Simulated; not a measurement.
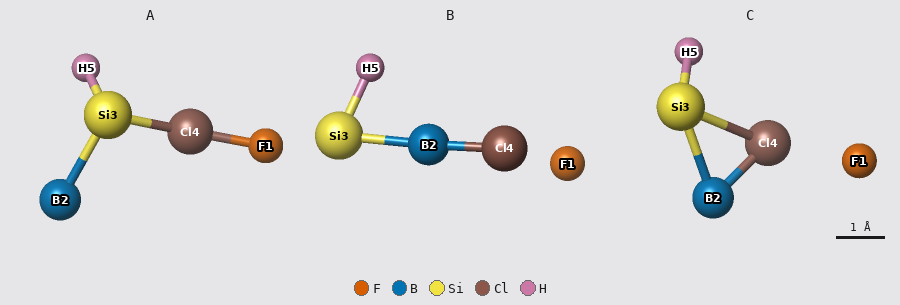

3 geometries from one relaxation of BSiHClF, in shuffled order. A ball-and-stick model, seen face on.

These are results of RKS PBE-D4/def2-SVP, not measurements. Set-up: force threshold 0.03 eV/Å; at most 250 steps.

**Order the frames from highest to lowest energy.**

A, C, B. They are steps 0, 18, 31, at +4.626 eV, +2.022 eV relative to the last. After 31 geometry steps the energy has fallen by 4.626 eV. Largest force component: 5.7 eV/Å at the start, 0.02 eV/Å at the end. The forces were under the threshold at step 16 (counted from 0), but the run went on from there. The largest move after the best rigid fit is that of B2, 1.86 Å. By element the largest moves are B 1.86 Å, Si 1.66 Å, Cl 0.98 Å, F 0.69 Å, H 0.42 Å. Near-neighbour distances that change, for instance: Si3–Cl4 1.961 → 3.566 Å, B2–Cl4 3.111 → 1.644 Å, F1–Cl4 1.620 → 2.039 Å, B2–Si3 2.108 → 1.924 Å. New bonds form: B2–Cl4 (3.11 → 1.64 Å). Bonds break: Si3–Cl4 (1.96 → 3.57 Å). Bond angles that change, for instance: B2–Si3–H5 104.4° → 72.0°. The run took 60 s on 2 threads of Arm Neoverse N1 (shared host).
